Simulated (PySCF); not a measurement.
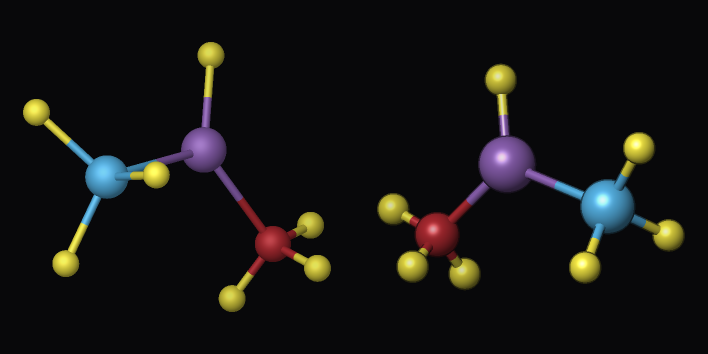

Two views of one molecule. Colours: aluminium purple, silicon blue, carbon red, hydrogen yellow.

The geometry was computed by an optimisation with PBE0-D4/def2-TZVP. No frequency run is at hand to confirm it as a minimum.

**Give the formula.**

CH7AlSi, 10 atoms: 1 carbon, 7 hydrogen, 1 aluminium and 1 silicon.

**Count the bonded pairs by element.**

3 Si–H, 3 C–H, 1 Al–Si, 1 Al–H, 1 C–Al. Sticks follow a distance rule.

**What is the point group of this geometry?**

C1.

**How many atoms are distinct by symmetry?**

10: 1 Al, 1 Si, 1 C, 1 H, 1 H, 1 H, 1 H, 1 H, 1 H, 1 H.

Time and hardware: a run of the PBE0-D4/def2-TZVP calculation behind this (10 atoms in its input) took 1.7 min of wall time on 4 threads of Intel Xeon 6975P-C. The host was shared with other jobs, which can slow a run.
